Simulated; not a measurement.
# Fe/AgBr/Fe: conductance against the thickness of the layer, part 4 of 9

Aim: the conductance of Fe/AgBr/Fe junctions as the barrier thickens. Both electrodes are Fe bcc(001) sqrt2 x sqrt2; the barrier is AgBr rock salt(001) (non-polar). In the first transport cell, after relaxation, the nearest pair of electrode and barrier is Fe–Br at 2.65 Å, along the normal, at the lower face and Fe–Br at 2.65 Å, along the normal, at the upper one. All share a net of side 4.13 Å, which strains the lower electrode by +3.2 % and the barrier by +0.0 %, against typed lattice constants near PBE's. The first steps treat the bulk electrodes alone.

PBE DFT, plane waves, PAW files (the session's first sound run).

So far. Step 3 (Relaxation): The largest force component on a free atom ends at 0.024 eV/Å. The work functions of the outer faces are 3.88 and 3.88 eV. Step 4 (Transmission over a wide range of energy): At the Fermi level the transmission is 0.061 (up) and 0.11 (down), as a zone mean for one spin on this coarse mesh. At the Fermi level the layers of this cell's barrier hold from 0.029 to 0.18 states an eV and atom.

## 5. Conductance, atomic planes in the barrier 2, gap between the electrodes 8.32 Å

Level of this step: PBE DFT, plane waves, PAW files; ballistic transmission by layer matching between semi-infinite leads.

System of this step: Fe/AgBr/Fe. The cell holds 56 atoms: 52 Fe, 2 Br and 2 Ag. Cell: a = 4.130 Å, b = 4.130 Å, c = 55.152 Å, α = 90.0°, β = 90.0°, γ = 90.0°. Regions: left electrode, 26 atoms (26 Fe); barrier, 4 atoms (2 Br and 2 Ag); right electrode, 26 atoms (26 Fe). Vacuum lies along c.

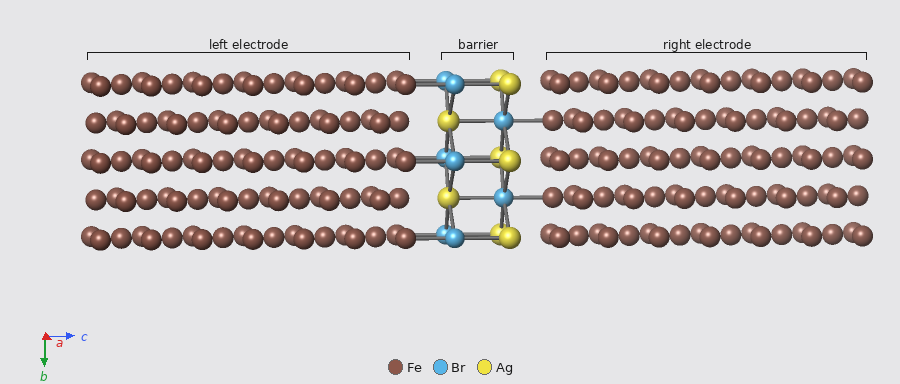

The cell of this step (iron brown, bromine blue, silver yellow). 1×2×1 cells are drawn. Some periodic images of atoms are drawn too.

The conductance needs T(E) within ten thermal energies of the Fermi level, on steps under 1.5 kT, and a finer mesh (18×18), since the current can rest on few wavevectors.

The input, input.yaml:

```yaml
crystal:
  lattice:
    - [4.13, 0.0, 0.0]
    - [0.0, 4.13, 0.0]
    - [0.0, 0.0, 55.1519168955]
  atoms:
    - { symbol: Fe, position: [0.0, 0.0, 0.1269221524], spin: 2.4 }
    - { symbol: Fe, position: [0.5, 0.5, 0.1269221524], spin: 2.4 }
    - { symbol: Fe, position: [0.5, 0.0, 0.15181723], spin: 2.4 }
    - { symbol: Fe, position: [0.0, 0.5, 0.15181723], spin: 2.4 }
    - { symbol: Fe, position: [0.0, 0.0, 0.1767123076], spin: 2.4 }
    - { symbol: Fe, position: [0.5, 0.5, 0.1767123076], spin: 2.4 }
    - { symbol: Fe, position: [0.5, 0.0, 0.2016073852], spin: 2.4 }
    - { symbol: Fe, position: [0.0, 0.5, 0.2016073852], spin: 2.4 }
    - { symbol: Fe, position: [0.0, 0.0, 0.2265024629], spin: 2.4 }
    - { symbol: Fe, position: [0.5, 0.5, 0.2265024629], spin: 2.4 }
    - { symbol: Fe, position: [0.5, 0.0, 0.2513975405], spin: 2.4 }
    - { symbol: Fe, position: [0.0, 0.5, 0.2513975405], spin: 2.4 }
    - { symbol: Fe, position: [0.0, 0.0, 0.2762926181], spin: 2.4 }
    - { symbol: Fe, position: [0.5, 0.5, 0.2762926181], spin: 2.4 }
    - { symbol: Fe, position: [0.5, 0.0, 0.3011876957], spin: 2.4 }
    - { symbol: Fe, position: [0.0, 0.5, 0.3011876957], spin: 2.4 }
    - { symbol: Fe, position: [0.0, 0.0, 0.3260827733], spin: 2.4 }
    - { symbol: Fe, position: [0.5, 0.5, 0.3260827733], spin: 2.4 }
    - { symbol: Fe, position: [0.5, 0.0, 0.350977851], spin: 2.4 }
    - { symbol: Fe, position: [0.0, 0.5, 0.350977851], spin: 2.4 }
    - { symbol: Fe, position: [0.0, 0.0, 0.3758729286], spin: 2.4 }
    - { symbol: Fe, position: [0.5, 0.5, 0.3758729286], spin: 2.4 }
    - { symbol: Fe, position: [0.5, 0.0, 0.4007680062], spin: 2.4 }
    - { symbol: Fe, position: [0.0, 0.5, 0.4007680062], spin: 2.4 }
    - { symbol: Fe, position: [0.0, 0.0, 0.4258032171], spin: 2.4 }
    - { symbol: Fe, position: [0.5, 0.5, 0.4233957441], spin: 2.4 }
    - { symbol: Br, position: [0.0, 0.0, 0.4738916099] }
    - { symbol: Ag, position: [0.5, 0.5, 0.4721514587] }
    - { symbol: Br, position: [0.5, 0.5, 0.526108485] }
    - { symbol: Ag, position: [0.0, 0.0, 0.5278486001] }
    - { symbol: Fe, position: [0.5, 0.5, 0.5741968002], spin: 2.4 }
    - { symbol: Fe, position: [0.0, 0.0, 0.5766042447], spin: 2.4 }
    - { symbol: Fe, position: [0.0, 0.5, 0.5992319938], spin: 2.4 }
    - { symbol: Fe, position: [0.5, 0.0, 0.5992319938], spin: 2.4 }
    - { symbol: Fe, position: [0.5, 0.5, 0.6241270714], spin: 2.4 }
    - { symbol: Fe, position: [0.0, 0.0, 0.6241270714], spin: 2.4 }
    - { symbol: Fe, position: [0.0, 0.5, 0.649022149], spin: 2.4 }
    - { symbol: Fe, position: [0.5, 0.0, 0.649022149], spin: 2.4 }
    - { symbol: Fe, position: [0.5, 0.5, 0.6739172267], spin: 2.4 }
    - { symbol: Fe, position: [0.0, 0.0, 0.6739172267], spin: 2.4 }
    - { symbol: Fe, position: [0.0, 0.5, 0.6988123043], spin: 2.4 }
    - { symbol: Fe, position: [0.5, 0.0, 0.6988123043], spin: 2.4 }
    - { symbol: Fe, position: [0.5, 0.5, 0.7237073819], spin: 2.4 }
    - { symbol: Fe, position: [0.0, 0.0, 0.7237073819], spin: 2.4 }
    - { symbol: Fe, position: [0.0, 0.5, 0.7486024595], spin: 2.4 }
    - { symbol: Fe, position: [0.5, 0.0, 0.7486024595], spin: 2.4 }
    - { symbol: Fe, position: [0.5, 0.5, 0.7734975371], spin: 2.4 }
    - { symbol: Fe, position: [0.0, 0.0, 0.7734975371], spin: 2.4 }
    - { symbol: Fe, position: [0.0, 0.5, 0.7983926148], spin: 2.4 }
    - { symbol: Fe, position: [0.5, 0.0, 0.7983926148], spin: 2.4 }
    - { symbol: Fe, position: [0.5, 0.5, 0.8232876924], spin: 2.4 }
    - { symbol: Fe, position: [0.0, 0.0, 0.8232876924], spin: 2.4 }
    - { symbol: Fe, position: [0.0, 0.5, 0.84818277], spin: 2.4 }
    - { symbol: Fe, position: [0.5, 0.0, 0.84818277], spin: 2.4 }
    - { symbol: Fe, position: [0.5, 0.5, 0.8730778476], spin: 2.4 }
    - { symbol: Fe, position: [0.0, 0.0, 0.8730778476], spin: 2.4 }
magnetization:
  spin_polarized: true
kpoints:
  mp_grid: { grid: [8, 8, 1] }
scf:
  occupations: { method: fermi_dirac, width: 0.1 }
  max_iter: 150
hamiltonian:
  xc: pbe
output:
  transmission:
    kmesh: [18, 18]
    e_range: [-0.26, 0.27]
    de: 0.0375
    leads: [[10, 12], [42, 44]]
```

The run is started by

```
dft run input.yaml --threads 8 --pin off --max-ram 40960MiB --backend cuda --events-out ev --progress --plain --runs-dir out
```

Numbers of over 12 decimals in the logs are rounded to 6 here.

Output:

```text
[...]
Crystal: 56 atoms, lattice volume = 940.721 Å³
Basis set: ecut = 420 eV, 18329 PW (Γ)
Bands: 606, of which v1, the nominal top of the filled ones, is band 442 counted from 1 (441 counted from 0)
Symmetry: 16 space group operations
[...]
k-points: 15 of 64
[...]
SCF 1 converged in 18 iterations: F = -253724.121139 eV  dr2 = 2.78e-8
[...]
SCF converged after 18 iterations
[...]
--- Transmission ---
  basis      : 145 plane waves across, 41 finite elements along
  points     : 55, standing for a mesh of 18 x 18
  on the GPU : 55 up, 55 down of these points
  filling    : by the input's occupations and mesh, since the crystals that have channels conduct as metals do. If one of these is a semiconductor, that mesh has misplaced its level
[...]
filled         : 18.4 meV over the level at which it is neutral
    channels       : 4.203704e0 up, 1.956790e0 down
    conductance    : 1.3759e15 S/m² at 300 K; may be off by some 0.0 % by where its bands' edges are placed, 3.5 % from the k-mesh, 2.1 % from the distance to neutral
[...]
filled         : 15.9 meV over the level at which it is neutral
    channels       : 4.253086e0 up, 1.932099e0 down
[...]
junction   : crystal 0 to crystal 1, 14.55 to 39.23 Å
    transmission   : 1.505423e-1 up, 8.154720e-2 down
    conductance    : 5.2141e13 S/m² at 300 K (5.4858e13 on every other point, 5.1825e13 on every other energy)
    error estimate : 0.6 % from the energy spacing and 17.8 % from band edges of the leads and from resonances (wavevectors taken as independent; lower de), 8.5 % from the k-mesh, 235.6 % from the steps of its leads' Hamiltonians or their offsets (lay more layers), 6.0 % from the distance to neutral
    resistance     : 1.8444e-2 Ω µm² beyond half of each lead's own
```

Wall time 2.7 min (1 × NVIDIA GB200 with 8 threads of Arm Neoverse V2, shared host); peak memory 2.7 GiB; 18 min of CPU time.

Numbers from this step:

```
free energy                                   : -253724.1211 eV
Fermi energy                                  : 11.69 eV
total moment                                  : 124.6 μB
transmission at the Fermi level, spin up      : 0.1505
transmission at the Fermi level, spin down    : 0.08155
ballistic conductance of the lower lead       : 1.38e15 S/m²
potential step in the upper lead              : 9.6 meV
ballistic conductance of the upper lead       : 1.38e15 S/m²
junction conductance                          : 5.21e13 S/m²
error estimates by source, in the log's order : 0.6, 17.8, 8.5, 235.6, 6 %
resistance-area product beyond the leads      : 0.01844 Ω um²
```

Each spin. The transmission, zone mean by energy, zero at the Fermi level:

| energy (eV) | transmission, up | transmission, down |
| --- | --- | --- |
| -0.260 | 0.119 | 0.110 |
| -0.223 | 0.116 | 0.109 |
| -0.185 | 0.114 | 0.0802 |
| -0.147 | 0.113 | 0.0792 |
| -0.110 | 0.133 | 0.0940 |
| -0.072 | 0.135 | 0.0509 |
| -0.035 | 0.128 | 0.0563 |
| 0.003 | 0.150 | 0.0815 |
| 0.040 | 0.150 | 0.103 |
| 0.077 | 0.152 | 0.177 |
| 0.115 | 0.158 | 0.161 |
| 0.152 | 0.158 | 0.200 |
| 0.190 | 0.158 | 0.165 |
| 0.228 | 0.162 | 0.153 |
| 0.265 | 0.158 | 0.177 |

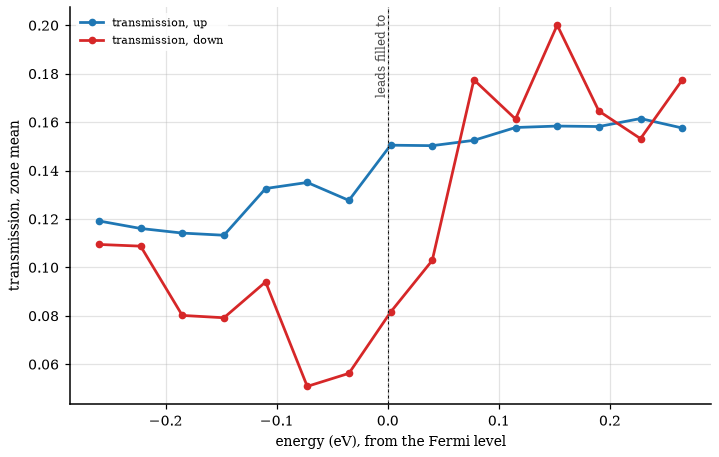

Transmission, zone mean against energy.

Each spin. The open channels, zone mean by energy, zero at the Fermi level:

| energy (eV) | lower lead, up | upper lead, up | lower lead, down | upper lead, down |
| --- | --- | --- | --- | --- |
| -0.260 | 4.62 | 4.62 | 3.05 | 2.99 |
| -0.223 | 4.67 | 4.65 | 2.86 | 2.85 |
| -0.185 | 4.54 | 4.68 | 2.65 | 2.60 |
| -0.147 | 4.64 | 4.51 | 2.49 | 2.46 |
| -0.110 | 4.44 | 4.46 | 2.20 | 2.23 |
| -0.072 | 4.32 | 4.33 | 2.09 | 2.07 |
| -0.035 | 4.29 | 4.34 | 2.08 | 2.06 |
| 0.003 | 4.20 | 4.25 | 1.96 | 1.93 |
| 0.040 | 3.84 | 3.89 | 1.85 | 1.82 |
| 0.077 | 3.59 | 3.64 | 1.83 | 1.81 |
| 0.115 | 3.27 | 3.36 | 1.71 | 1.71 |
| 0.152 | 2.88 | 2.94 | 1.75 | 1.82 |
| 0.190 | 2.68 | 2.69 | 1.85 | 1.83 |
| 0.228 | 2.37 | 2.39 | 1.90 | 1.94 |
| 0.265 | 2.34 | 2.34 | 1.98 | 2.02 |

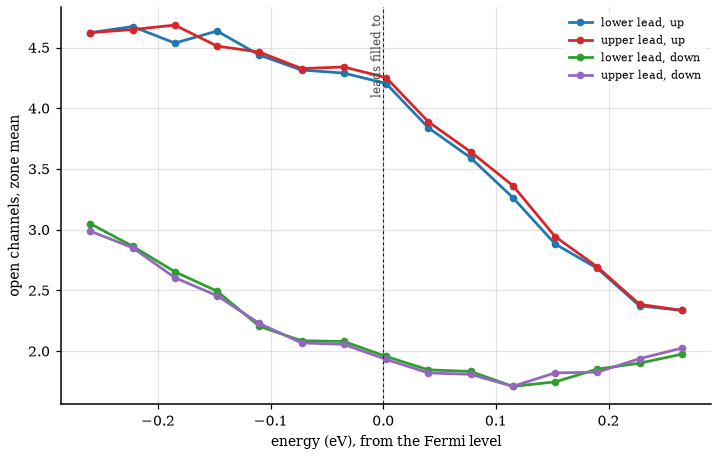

Open channels, zone mean, plotted against energy.

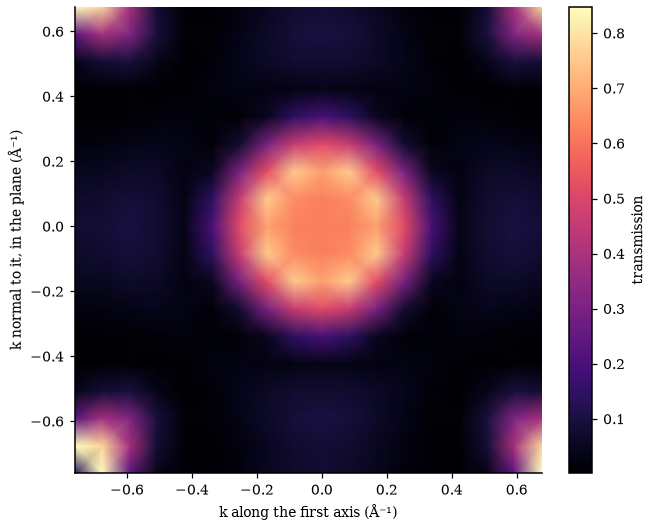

Transmission over k1 and k2. At 0.0025 eV from the Fermi level, spin up.

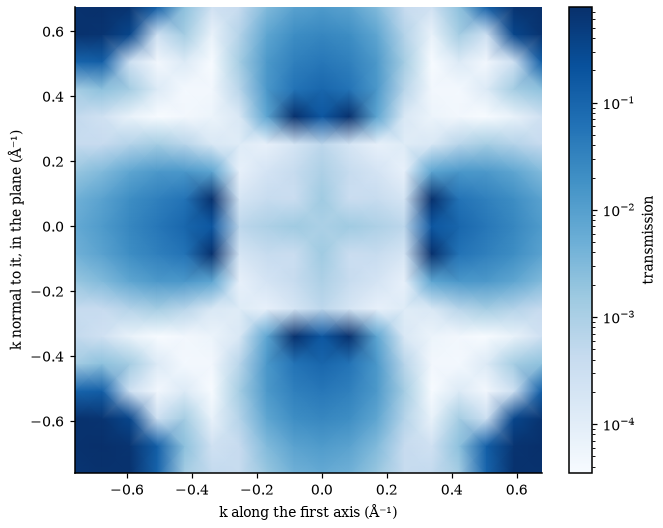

Transmission over k1 and k2. At 0.0025 eV from the Fermi level, spin dn.

G = 5.2e13 S/m² (1/G = 0.0192 Ω µm²). The largest error estimate is 236 %, from the leads' potential steps. In the worse lead the potential repeats within 73 meV, which the program flags as too much for a lead, so G carries that doubt. By hand, Landauer's formula with T at one energy: G = (e²/h) ΣT / A = 3.874e-5 S × 0.232 / 17.06 Å² = 5.3e13 S/m², with T summed over both spins. The printed value averages T over the Fermi window and is 0.99 times this.

[end of part 4 of 9]

[Logs are printed without paths, hosts, clocks, repeated set-up lines and the standing remarks that a program may print on its own settings, such as how far it seeks lower states.]

[Hosts, paths, dates, database ids (printed as entryN), source tags and the programs' standing remarks are cut or masked in the printed files.]
